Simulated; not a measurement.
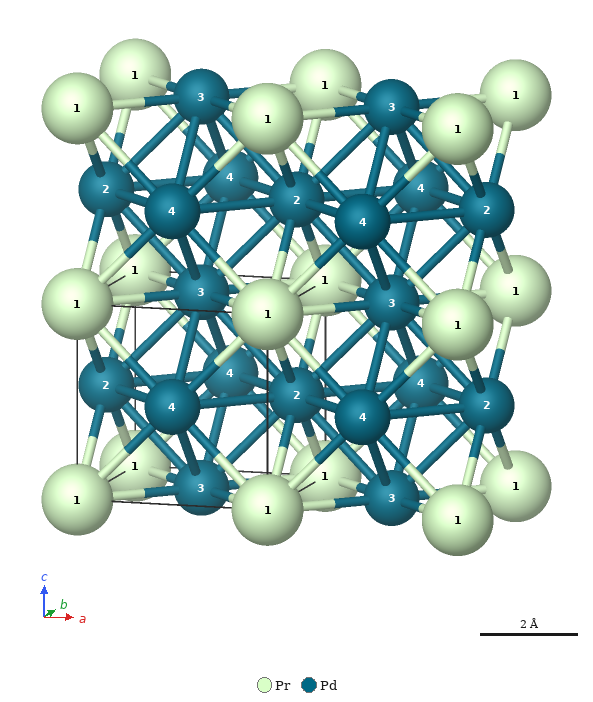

**Figure 1.** The structure (ball-and-stick view of the cell of the calculation, repeated 2 × 1 × 2, seen slightly off an axis; atoms are numbered from 1 in the order of the input). An atom can appear more than once, as a periodic image. Near neighbours in the periodic cell (some may lie outside the picture): Pr has 12 Pd at 2.93 Å; Pd has 8 Pd at 2.93 Å and 4 Pr at 2.93 Å.

Single-point calculation of PrPd3

The run: single-point calculation of PrPd3 (4 atoms in the cell). Method and program: DFT, PBE, plane waves, PAW, Ueff = 5 eV on Pr f.

The structure was built on a prototype by a generator; it need not be a known phase. The run did not end well. Figures and captions count atoms from 1; the log counts them from 0 in places.

### Input file
```yaml
crystal:
  lattice:
    - [4.1382967314, 0.0, 0.0]
    - [0.0, 4.1382967314, 0.0]
    - [0.0, 0.0, 4.1382967314]
  atoms:
    - { symbol: Pr, position: [0.0, 0.0, 0.0], spin: 2.0 }
    - { symbol: Pd, position: [0.0, 0.5, 0.5] }
    - { symbol: Pd, position: [0.5, 0.5, 0.0] }
    - { symbol: Pd, position: [0.5, 0.0, 0.5] }
  symmetry: { detect: false }
basis:
  ecutwfc: "400 eV"
  ecutrho_ratio: 4
kpoints:
  mp_grid: { grid: [8, 8, 8] }
hamiltonian:
  xc: pbe
  hubbard: { sites: [{ species: Pr, l: f, u_eff: 5.0 }] }
scf:
  occupations: { method: gaussian, width: 0.05 }
output:
  forces: true
  stress: true
magnetization:
  spin_polarized: true
```

Hardware: 4 threads of Arm Neoverse V1, 24 GiB of memory available, shared host.

Launch command:
```bash
dft run input.yaml --threads 4 --pin off --max-ram 9216MiB --backend cpu --events-out ev --progress --plain --runs-dir out
```

### Output
```
Warning: basis.ecutwfc = 400 eV is below the records' recommended 420 eV, and the density's cutoff is lower with it unless basis.ecutrho_ratio is high enough to keep the records' density cutoff: compare with a run at a higher cutoff
Warning: basis.ecutrho_ratio = 4 (ecutrho = 1600 eV) is below the records' recommended 1680 eV
Pr: projections on atomic orbitals take those of the free atom [Kr 4d10] 4f3 5s2 5p6 5d0 6s2, of charge +0.00 (hamiltonian.pseudopotentials.projection_atoms); the dataset's partial waves leave at most 1.4e-3 of an orbital's norm unspanned inside its sphere
Pd: projections on atomic orbitals take those of the free atom [Ar 3d10] 4s2 4p6 4d10, of charge +0.00 (hamiltonian.pseudopotentials.projection_atoms); the dataset's partial waves leave at most 1.0e-5 of an orbital's norm unspanned inside its sphere
band count auto-derived: 43 (N_el = 67.0; filled up to band 34; 42 by the electrons, moments and atoms)
Engine: dft, aarch64-unknown-linux-gnu
Pseudopotentials: kind: paw
Pseudopotential: Pr, paw, valence charge 13, recommended cutoff 420 eV (normal), Pr.paw
Pseudopotential: Pd, paw, valence charge 18, recommended cutoff 420 eV (normal), Pd.paw
Functional definition: PBE
  parameter kappa = 0.804
  parameter beta = 0.06672455060314922
  exchange = pbe_x(kappa = kappa, mu = beta*pi^2/3)
  correlation = pbe_c(beta = beta)
Crystal: 4 atoms, lattice volume = 70.870 Å³
Basis set: ecut = 400 eV, 1309 PW (Γ), exchange–correlation on 54×54×54 points (8 copies of the dense FFT grid, shifted against one another)
Bands: 48, of which v1, the nominal top of the filled ones, is band 34 counted from 1 (33 counted from 0)
Symmetry: 1 space group operations
k-points: 260 of 512 (time reversal used)
Non-local potential: Pr, projectors of the file, l = 0: 3, l = 1: 2, l = 2: 2, l = 3: 3
Non-local potential: Pd, projectors of the file, l = 0: 2, l = 1: 2, l = 2: 2, l = 3: 1
PAW form: soft (Blöchl's): semilocal exchange-correlation on the pseudo side does not see the compensation charge
PAW one-centre angular grid: Pr, 590 points (default); XC on 64 Gauss nodes
PAW one-centre angular grid: Pd, 590 points (default); XC on 64 Gauss nodes
Initial density: superposition of atomic densities (chi_scale 0.1, normalization cell, long waves kept (reshape's long-wave potential 0.00 eV rms))
Initial wavefunctions: pseudopotential atomic-orbital guess
Functional: x = pbe(κ = 0.804, μ = 0.2195149727645171), c = pbe(β = 0.06672455060314922)
SCF iter   1: F=—  HF=-27881.364910 eV  |F-HF|=—  |Δ(HF+E_count)|=         —  Δρ=1.94e-1 (↑1.93e-1 ↓1.94e-1)  dr2=1.89e2  dr2_m=2.57e-1  M=1.706 μB ∫|m|=1.825 μB  β_m=0.30  ethr=3.10e-3  ⟨swp⟩=5.8  Hψ=89156  notcnv=0  defer=305
preconditioner: auto → Kerker (q_TF=auto, 2.703 Å⁻¹)  [metal: Δε(μ)=0.025 eV  Ē_g=8.924 eV  σ=0.050 eV  W_gap=0.28  n_scr=26 (ndim 8)  ℏωp=28.2 eV  f_vac=0.000  D(μ)=3.25/eV (n_scr^D=26)]
spin=Collinear: Kerker preconditioning applied to the charge; magnetization (m = ρ↑ − ρ↓) channel mixes plain (no charge-response kernel on spin).
SCF iter   2: F=—  HF=-27856.804140 eV  |F-HF|=—  |Δ(HF+E_count)|=    2.46e1  Δρ=3.39e-2 (↑3.29e-2 ↓3.39e-2)  dr2=3.48e0  dr2_m=1.46e-1  M=1.839 μB ∫|m|=1.876 μB  β_m=0.32  ethr=3.10e-3  ⟨swp⟩=2.3  Hψ=54521  notcnv=0
preconditioner: auto → Resta (q_TF=auto, 2.703 Å⁻¹)  ε∞=11.9  [insulator: Δε(μ)=0.066 eV  Ē_g=8.559 eV  σ=0.050 eV  W_gap=0.60  n_scr=26 (ndim 8)  ℏωp=28.2 eV  f_vac=0.000  D(μ)=1.42/eV (n_scr^D=6)  ε∞_Penn≈11.9]
spin=Collinear: Resta preconditioning applied to the charge; magnetization (m = ρ↑ − ρ↓) channel mixes plain (no charge-response kernel on spin).
SCF iter   3: F=—  HF=-27855.474292 eV  |F-HF|=—  |Δ(HF+E_count)|=    1.33e0  Δρ=2.86e-2 (↑2.86e-2 ↓2.07e-2)  dr2=1.34e0  dr2_m=1.58e-1  M=1.991 μB ∫|m|=2.049 μB  β_m=0.48  ethr=3.10e-3  ⟨swp⟩=1.5  Hψ=27686  notcnv=0
SCF iter   4: F=—  HF=-27855.275220 eV  |F-HF|=—  |Δ(HF+E_count)|=   1.99e-1  Δρ=1.14e-2 (↑1.14e-2 ↓8.61e-3)  dr2=3.27e-1  dr2_m=1.77e-2  M=2.010 μB ∫|m|=2.044 μB  β_m=0.58  ethr=1.99e-3  ⟨swp⟩=2.2  Hψ=39859  notcnv=0
SCF iter   5: F=—  HF=-27855.212103 eV  |F-HF|=—  |Δ(HF+E_count)|=   6.31e-2  Δρ=2.54e-3 (↑2.54e-3 ↓2.31e-3)  dr2=1.51e-2  dr2_m=1.87e-3  M=2.029 μB ∫|m|=2.060 μB  β_m=0.79  ethr=4.88e-4  ⟨swp⟩=3.2  Hψ=48967  notcnv=0
SCF iter   6: F=—  HF=-27855.218978 eV  |F-HF|=—  |Δ(HF+E_count)|=   6.88e-3  Δρ=1.63e-3 (↑1.63e-3 ↓1.11e-3)  dr2=8.57e-3  dr2_m=1.66e-4  M=2.031 μB ∫|m|=2.097 μB  β_m=0.73  ethr=2.25e-5  ⟨swp⟩=2.0  Hψ=45125  notcnv=0
SCF iter   7: F=—  HF=-27855.217846 eV  |F-HF|=—  |Δ(HF+E_count)|=   1.13e-3  Δρ=1.00e-3 (↑1.00e-3 ↓7.09e-4)  dr2=3.49e-3  dr2_m=6.93e-5  M=2.033 μB ∫|m|=2.103 μB  β_m=0.64  ethr=1.28e-5  ⟨swp⟩=2.0  Hψ=29552  notcnv=0
SCF iter   8: F=—  HF=-27855.217994 eV  |F-HF|=—  |Δ(HF+E_count)|=   1.48e-4  Δρ=5.49e-4 (↑5.49e-4 ↓1.99e-4)  dr2=7.55e-4  dr2_m=4.98e-5  M=2.034 μB ∫|m|=2.114 μB  β_m=0.82  ethr=5.21e-6  ⟨swp⟩=1.1  Hψ=25296  notcnv=0
SCF iter   9: F=—  HF=-27855.217881 eV  |F-HF|=—  |Δ(HF+E_count)|=   1.12e-4  Δρ=1.52e-4 (↑1.52e-4 ↓7.14e-5)  dr2=3.08e-5  dr2_m=1.88e-6  M=2.036 μB ∫|m|=2.120 μB  β_m=0.85  ethr=1.13e-6  ⟨swp⟩=2.0  Hψ=34778  notcnv=0
Initial density: handed on by an earlier stage of this run
SCF iter   1: F=—  HF=-27855.224902 eV  |F-HF|=—  |Δ(HF+E_count)|=         —  Δρ=2.43e-2 (↑2.43e-2 ↓9.53e-4)  dr2=6.60e-2  dr2_m=1.01e-1  M=2.040 μB ∫|m|=2.118 μB  ethr=1.49e-6  ⟨swp⟩=8.0  Hψ=133816  notcnv=0  defer=547
preconditioner: auto → Kerker (q_TF=auto, 2.703 Å⁻¹)  [metal: Δε(μ)=0.043 eV  Ē_g=9.091 eV  σ=0.050 eV  W_gap=0.46  n_scr=26 (ndim 8)  ℏωp=28.2 eV  f_vac=0.000  D(μ)=3.10/eV (n_scr^D=26)]
spin=Collinear: Kerker preconditioning applied to the charge; magnetization (m = ρ↑ − ρ↓) channel mixes plain (no charge-response kernel on spin).
SCF iter   2: F=—  HF=-27855.234441 eV  |F-HF|=—  |Δ(HF+E_count)|=   9.54e-3  Δρ=1.64e-3 (↑1.54e-3 ↓1.64e-3)  dr2=8.11e-3  dr2_m=2.30e-4  M=2.038 μB ∫|m|=2.117 μB  β_m=0.30  ethr=1.49e-6  ⟨swp⟩=3.6  Hψ=70439  notcnv=0
Error: SIGTERM received: cancelled by the caller after 2 completed SCF iterations
```

### What the run reported

| quantity | value |
| --- | --- |
| outcome | stopped at the time limit |
| space group (tolerance 0.01 Å) | Pm-3m (221) |
| wall time | 2.3 min (CPU time 8.7 min) |
| peak memory | 1.5 GiB |

Settings chosen away from the usual ones: basis.ecutwfc = "400 eV", crystal.symmetry = {"detect": false}. The run was cut off by its time limit, so the output is incomplete. Warnings of the run: the cutoff is below the recommended one; cancelled by the caller after 2 completed SCF iterations.
